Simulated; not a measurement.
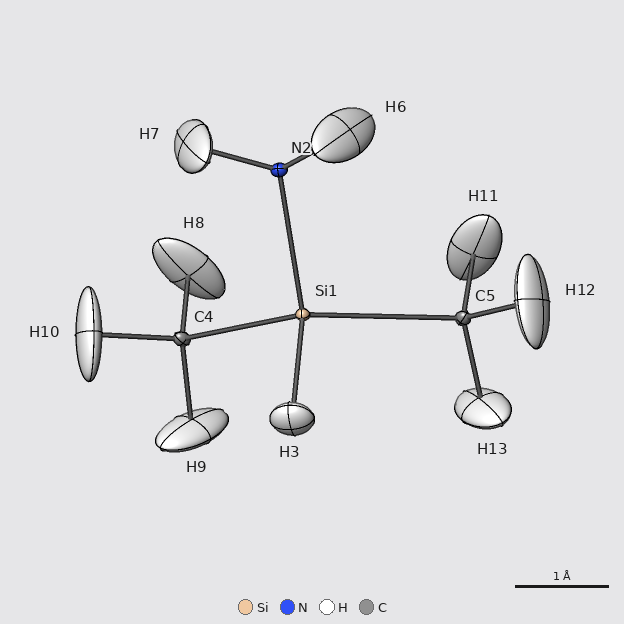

Displacement ellipsoids at the 50 % level, from the internal vibrations of the free molecule (harmonic, no overall translation or rotation; no half-axis is drawn under 0.075 Å). Vibrations computed with RKS PBE0-D4/def2-TZVP. Temperature: 298 K.

Question. Which atom moves most?

Answer. H6, H7, with U_eq = 0.0567 Å².

Question. Does H6 move more along its bond or across it?

Answer. Across it: the root-mean-square amplitude is 0.087 Å along the bond and up to 0.366 Å across, since bending and torsion are softer than stretching.

List U_eq and the three principal root-mean-square amplitudes for each kind of atom.

```csv
atom,U_eq (Å²),rms amplitudes (Å)
Si1,0.0013,"0.033, 0.033, 0.040"
N2,0.0026,"0.039, 0.053, 0.059"
H3,0.0186,"0.095, 0.150, 0.156"
"C4, C5",0.0028,"0.033, 0.054, 0.067"
"H6, H7",0.0567,"0.083, 0.171, 0.366"
"H8, H11",0.0498,"0.078, 0.171, 0.337"
"H9, H13",0.0490,"0.089, 0.171, 0.332"
"H10, H12",0.0495,"0.091, 0.174, 0.332"
```

Cost: the PBE0-D4/def2-TZVP vibrational analysis behind this (13 atoms in its input) took 1.7 min of wall time on 4 threads (processor not recorded). The program was a development build.
